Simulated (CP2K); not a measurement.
**SiN2H6O (SMILES N[SiH](N)O) at BLYP-D3(BJ)/DZVP-MOLOPT-SR-GTH (core potential)**

Aim: the energy change on altering one bond length of SiN2H6O at BLYP-D3(BJ)/DZVP-MOLOPT-SR-GTH (core potential), from 2 runs. 

Program for the calculation: CP2K 2026.2.

**1. The system as given**

SiN2H6O has 10 atoms, charge 0, and is taken as a singlet. As SMILES, `N[SiH](N)O`. The shape is that of a PBE0-D4/def2-TZVP optimisation. This is one conformer, not always the lowest.

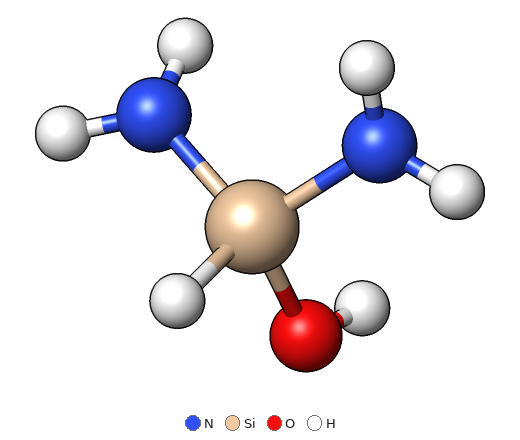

The structure, seen from a chosen angle (nitrogen blue, silicon light orange, oxygen red, hydrogen white).

**2. The energy at BLYP-D3(BJ)/DZVP-MOLOPT-SR-GTH (core potential)**

molecule.xyz

```xyz
10

N     -0.775500     1.215500    -0.137800
Si     0.492300     0.085700     0.087100
N     -0.248600    -1.249800     0.847400
O      1.206700    -0.118300    -1.384200
H     -0.620700     2.036300    -0.700200
H     -1.413200     1.405300     0.618200
H      1.642700     0.459500     0.944000
H     -1.123500    -1.625000     0.519700
H      0.302300    -1.942900     1.325300
H      0.620800    -0.317400    -2.116600
```

gas.inp

```
&GLOBAL
  PROJECT gas
  RUN_TYPE ENERGY
  PRINT_LEVEL MEDIUM
&END

&FORCE_EVAL
  METHOD QS
  &DFT
    BASIS_SET_FILE_NAME BASIS_MOLOPT
    POTENTIAL_FILE_NAME GTH_POTENTIALS
    CHARGE 0
    MULTIPLICITY 1
    &QS
      METHOD GPW
      EPS_DEFAULT 1.0E-10
    &END
    &MGRID
      CUTOFF 400
      REL_CUTOFF 50
      NGRIDS 4
    &END
    &POISSON
      PERIODIC NONE
      POISSON_SOLVER MULTIPOLE
    &END
    ! SCF settings
    &SCF
      SCF_GUESS ATOMIC
      EPS_SCF 1.0E-06
      MAX_SCF 30
      &OT ON
        MINIMIZER DIIS
        PRECONDITIONER FULL_ALL
      &END
      &OUTER_SCF
        EPS_SCF 1.0E-06
        MAX_SCF 10
      &END
    &END
    &XC
      &XC_FUNCTIONAL BLYP
      &END
      &VDW_POTENTIAL
        POTENTIAL_TYPE PAIR_POTENTIAL
        &PAIR_POTENTIAL
          TYPE DFTD3(BJ)
          PARAMETER_FILE_NAME dftd3.dat
          REFERENCE_FUNCTIONAL BLYP
          R_CUTOFF 15
        &END
      &END
    &END
    ! extra output
    &PRINT
      &MOMENTS
        PERIODIC F
        REFERENCE COM
        MAX_MOMENT 1
      &END
      &MO_CUBES
        NLUMO 3
        NHOMO -1
        WRITE_CUBE F
      &END
      &HIRSHFELD OFF
      &END
    &END
  &END
  ! atoms, cell and kinds
  &SUBSYS
    ! vacuum box
    &CELL
      ABC [angstrom] 10.1 11 10.4
      PERIODIC NONE
    &END
    &TOPOLOGY
      COORD_FILE_NAME molecule.xyz
      COORD_FILE_FORMAT XYZ
      &CENTER_COORDINATES
      &END
    &END
    &KIND N
      BASIS_SET DZVP-MOLOPT-SR-GTH-q5
      POTENTIAL GTH-BLYP-q5
    &END
    &KIND Si
      BASIS_SET DZVP-MOLOPT-SR-GTH-q4
      POTENTIAL GTH-BLYP-q4
    &END
    &KIND O
      BASIS_SET DZVP-MOLOPT-SR-GTH-q6
      POTENTIAL GTH-BLYP-q6
    &END
    &KIND H
      BASIS_SET DZVP-MOLOPT-SR-GTH-q1
      POTENTIAL GTH-BLYP-q1
    &END
  &END
&END
```

On the command line:

```bash
$ OMP_NUM_THREADS=1 cp2k.psmp -i gas.inp -o gas.out
```

The log of the run:

```text
CP2K| version string:                                       CP2K version 2026.2
 CP2K| Input file name                                                   gas.inp

 GLOBAL| Basis set file name                                        BASIS_MOLOPT
 GLOBAL| Potential file name                                      GTH_POTENTIALS
 GLOBAL| Coordinate file name                                       molecule.xyz
 GLOBAL| Method name                                                        CP2K
 GLOBAL| Project name                                                        gas
 GLOBAL| Run type                                                         ENERGY
 GLOBAL| FFT library                                                       FFTW3
 GLOBAL| Diagonalization library                                       ScaLAPACK
 GLOBAL| Global print level                                               MEDIUM
 GLOBAL| Total number of message passing processes                             1
 GLOBAL| Number of threads for this process                                    1
 GLOBAL| CPU model name                                                  UNKNOWN

 CELL| Volume [angstrom^3]:                                          1155.440000
 CELL| Vector a [angstrom]:      10.100     0.000     0.000   |a| =    10.100000
 CELL| Vector b [angstrom]:       0.000    11.000     0.000   |b| =    11.000000
 CELL| Vector c [angstrom]:       0.000     0.000    10.400   |c| =    10.400000
 CELL| Angle (b,c), alpha [degree]:                                    90.000000
 CELL| Angle (a,c), beta  [degree]:                                    90.000000
 CELL| Angle (a,b), gamma [degree]:                                    90.000000
 CELL| Numerically orthorhombic:                                             YES
 CELL| Periodicity                                                          NONE

 GENERATE|  Preliminary Number of Bonds generated:                             0
 GENERATE|  Achieved consistency in connectivity generation.

 PW_GRID| Information for grid number                                          1
 PW_GRID| Cutoff [a.u.]                                                     26.3
 PW_GRID| spherical cutoff:                                                   NO
 PW_GRID|   Bounds   1              0      49                Points:          50
 PW_GRID|   Bounds   2              0      49                Points:          50
 PW_GRID|   Bounds   3              0      49                Points:          50
 PW_GRID| Volume element (a.u.^3)  0.6238E-01     Volume (a.u.^3)      7797.2957
 PW_GRID| Grid span                                                    HALFSPACE

 DFT| Spin restricted Kohn-Sham (RKS) calculation                            RKS
 DFT| Multiplicity                                                             1
 DFT| Number of spin states                                                    1
 DFT| Charge                                                                   0
 DFT| Self-interaction correction (SIC)                                       NO
 DFT| Cutoffs: density                                              1.000000E-10
 DFT|          gradient                                             1.000000E-10
 DFT|          tau                                                  1.000000E-10
 DFT|          cutoff_smoothing_range                               0.000000E+00
 DFT| XC density smoothing                                                  NONE
 DFT| XC derivatives                                                          PW

 FUNCTIONAL| BECKE88:
 FUNCTIONAL| LYP:

 vdW POTENTIAL|                                                   Pair Potential
 vdW POTENTIAL|          DFT-D3 (Version 3.1)
 vdW POTENTIAL|          Potential Form: S. Grimme et al, JCP 132: 154104 (2010)
 vdW POTENTIAL|          BJ Damping: S. Grimme et al, JCC 32: 1456 (2011)
 vdW POTENTIAL|          Cutoff Radius [Bohr]:                             28.35
 vdW POTENTIAL|          s6 Scaling Factor:                               1.0000
 vdW POTENTIAL|          a1 Damping Factor:                               0.4298
 vdW POTENTIAL|          s8 Scaling Factor:                               2.6996
 vdW POTENTIAL|          a2 Damping Factor:                               4.2359
 vdW POTENTIAL|          Cutoff for CN calculation:                   0.1000E-05

 QS| Method:                                                                 GPW
 QS| Density plane wave grid type                        NON-SPHERICAL FULLSPACE
 QS| Number of grid levels:                                                    4
 QS| Density cutoff [a.u.]:                                                200.0
 QS| Multi grid cutoff [a.u.]: 1) grid level                               200.0
 QS|                           2) grid level                                66.7
 QS|                           3) grid level                                22.2
 QS|                           4) grid level                                 7.4
 QS| Grid level progression factor:                                          3.0
 QS| Relative density cutoff [a.u.]:                                        25.0
 QS| Interaction thresholds: eps_pgf_orb:                                1.0E-05
 QS|                         eps_filter_matrix:                          0.0E+00
 QS|                         eps_core_charge:                            1.0E-12
 QS|                         eps_rho_gspace:                             1.0E-10
 QS|                         eps_rho_rspace:                             1.0E-10
 QS|                         eps_gvg_rspace:                             1.0E-05
[... 172 lines left out ...]
  Step     Update method      Time    Convergence         Total energy    Change
[... 1 line left out ...]
  Decoupling Energy:                                               0.0033462684
[... 1 line left out ...]
  Decoupling Energy:                                               0.0010990374
[... 1 line left out ...]
  Decoupling Energy:                                               0.0031242129
[... 1 line left out ...]
  Decoupling Energy:                                               0.0000656404
[... 1 line left out ...]
  Decoupling Energy:                                               0.0000575303
[... 1 line left out ...]
  Decoupling Energy:                                               0.0000225956
[... 1 line left out ...]
  Decoupling Energy:                                               0.0001203416
[... 1 line left out ...]
  Decoupling Energy:                                               0.0000605383
[... 1 line left out ...]
  Decoupling Energy:                                               0.0000977168
[... 1 line left out ...]
  Decoupling Energy:                                               0.0000944761
[... 1 line left out ...]
  Decoupling Energy:                                               0.0000957800
[... 1 line left out ...]
  Decoupling Energy:                                               0.0000876403
[... 1 line left out ...]
  Decoupling Energy:                                               0.0000926136
[... 1 line left out ...]
  Decoupling Energy:                                               0.0000918329
[... 1 line left out ...]
  Decoupling Energy:                                               0.0000913851
[... 1 line left out ...]
  Decoupling Energy:                                               0.0000912334
[... 1 line left out ...]
  Decoupling Energy:                                               0.0000914625
    17 OT DIIS     0.15E+00    1.1     0.00009572       -43.4509941839 -1.06E-06
  Decoupling Energy:                                               0.0000914933
    18 OT DIIS     0.15E+00    1.1     0.00006893       -43.4509945671 -3.83E-07
  Decoupling Energy:                                               0.0000914884
    19 OT DIIS     0.15E+00    1.1     0.00003765       -43.4509947481 -1.81E-07
  Decoupling Energy:                                               0.0000913463
    20 OT DIIS     0.15E+00    1.1     0.00002467       -43.4509948239 -7.59E-08
  Decoupling Energy:                                               0.0000914772
    21 OT DIIS     0.15E+00    1.1     0.00001596       -43.4509948554 -3.15E-08
  Decoupling Energy:                                               0.0000914406
    22 OT DIIS     0.15E+00    1.0     0.00001312       -43.4509948681 -1.27E-08
  Decoupling Energy:                                               0.0000914343
    23 OT DIIS     0.15E+00    1.1     0.00000779       -43.4509948750 -6.82E-09
  Decoupling Energy:                                               0.0000914312
    24 OT DIIS     0.15E+00    1.1     0.00000627       -43.4509948778 -2.86E-09
  Decoupling Energy:                                               0.0000914360
    25 OT DIIS     0.15E+00    1.1     0.00000409       -43.4509948794 -1.59E-09
  Decoupling Energy:                                               0.0000914318
    26 OT DIIS     0.15E+00    1.1     0.00000282       -43.4509948803 -8.49E-10
  Decoupling Energy:                                               0.0000914335
    27 OT DIIS     0.15E+00    1.1     0.00000194       -43.4509948806 -3.42E-10
  Decoupling Energy:                                               0.0000914266
    28 OT DIIS     0.15E+00    1.1     0.00000126       -43.4509948808 -2.12E-10
  Decoupling Energy:                                               0.0000914318
    29 OT DIIS     0.15E+00    1.0     0.00000086       -43.4509948809 -7.64E-11

  *** SCF run converged in    29 steps ***

  Electronic density on regular grids:        -26.0000000010       -0.0000000010
  Core density on regular grids:               25.9999999983       -0.0000000017
  Total charge density on r-space grids:       -0.0000000027
  Total charge density g-space grids:          -0.0000000027

  Overlap energy of the core charge distribution:               0.00000047060527
  Self energy of the core charge distribution:               -110.30331325103020
  Core Hamiltonian energy:                                     32.31031704972496
  Hartree energy:                                              46.57856262943497
  Exchange-correlation energy:                                -12.02232694505119
  Dispersion energy:                                           -0.01423483457746

  Total energy:                                               -43.45099488089364

  outer SCF iter =    1 RMS gradient =   0.86E-06 energy =        -43.4509948809
  outer SCF loop converged in   1 iterations or   29 steps

 !-----------------------------------------------------------------------------!
                     Mulliken Population Analysis

 #  Atom  Element  Kind  Atomic population                           Net charge
       1     N        1          5.303336                             -0.303336
       2     Si       2          3.595072                              0.404928
       3     N        1          5.287768                             -0.287768
[... 6 lines of this table left out ...]
      10     H        4          0.861230                              0.138770
 # Total charge                             26.000000                 -0.000000

 !-----------------------------------------------------------------------------!

 ELECTRIC/MAGNETIC MOMENTS
  Reference Point [Bohr]              9.76619996     10.30644522     10.35259660
  Charges
    Electronic=    -26.00000000    Core=    26.00000000    Total=    -0.00000000
  Dipoles are based on the traditional operator.
  Dipole moment [Debye]
    X= -0.1818440E+01 Y= -0.2826944E+00 Z= -0.1237946E+00  Total=      1.8444416

  Eigenvalues of the occupied subspace spin            1
 ---------------------------------------------
      -0.90279424     -0.77154074     -0.75104700     -0.49530670
      -0.44580172     -0.43236256     -0.42042918     -0.36229258
      -0.31944865     -0.29243096     -0.27258938     -0.22192021
      -0.21635067
 Fermi Energy [eV] :   -5.887201

  Using OT eigensolver for additional unoccupied orbitals spin            1
  Lowest Eigenvalues of the unoccupied subspace spin            1
 -----------------------------------------------------
 OT| Eigensolver reached convergence in 149 iterations
       0.05649639      0.06007841      0.08796630

 HOMO - LUMO gap [eV] :    7.424546

 ENERGY| Total FORCE_EVAL ( QS ) energy [hartree]            -43.450994880893639

 MEMORY| Estimated peak process memory [MiB]                                 876

 -------------------------------------------------------------------------------
 ----                             MULTIGRID INFO                            ----
 -------------------------------------------------------------------------------
 count for grid        1:          15202          cutoff [a.u.]          200.00
 count for grid        2:           8147          cutoff [a.u.]           66.67
 count for grid        3:           5646          cutoff [a.u.]           22.22
 count for grid        4:           1354          cutoff [a.u.]            7.41
 total gridlevel count  :          30349

 -------------------------------------------------------------------------------
 -                                                                             -
 -                                T I M I N G                                  -
 -                                                                             -
 -------------------------------------------------------------------------------
 SUBROUTINE                       CALLS  ASD         SELF TIME        TOTAL TIME
                                MAXIMUM       AVERAGE  MAXIMUM  AVERAGE  MAXIMUM
 CP2K                                 1  1.0    0.160    0.160   32.969   32.969
 qs_energies                          1  2.0    0.000    0.000   32.387   32.387
 scf_env_do_scf                       1  3.0    0.000    0.000   31.528   31.528
 scf_env_do_scf_inner_loop           29  4.0    0.003    0.003   30.530   30.530
 qs_ks_update_qs_env                 30  5.0    0.000    0.000   25.888   25.888
 rebuild_ks_matrix                   29  6.0    0.000    0.000   25.886   25.886
 qs_ks_build_kohn_sham_matrix        29  7.0    0.003    0.003   25.886   25.886
 fft_wrap_pw1pw2                    499 10.3    0.008    0.008   22.213   22.213
 fft_wrap_pw1pw2_200                322 11.8    2.916    2.916   21.519   21.519
 qs_vxc_create                       29  8.0    0.001    0.001   18.501   18.501
 xc_vxc_pw_create                    29  9.0    0.285    0.285   18.501   18.501
 xc_pw_derive                       174 11.0    0.002    0.002   12.862   12.862
 fft3d_s                            500 12.3   10.689   10.689   10.696   10.696
 xc_pw_divergence                    29 10.0    0.001    0.001    9.588    9.588
 xc_rho_set_and_dset_create          29 10.0    0.888    0.888    8.521    8.521
 -------------------------------------------------------------------------------

 -------------------------------------------------------------------------------
```

Run time: 33 s. Hardware: 1 thread of Arm Neoverse V2, shared host; peak memory 0.89 GiB.

(Continued in part 2 of 2.)
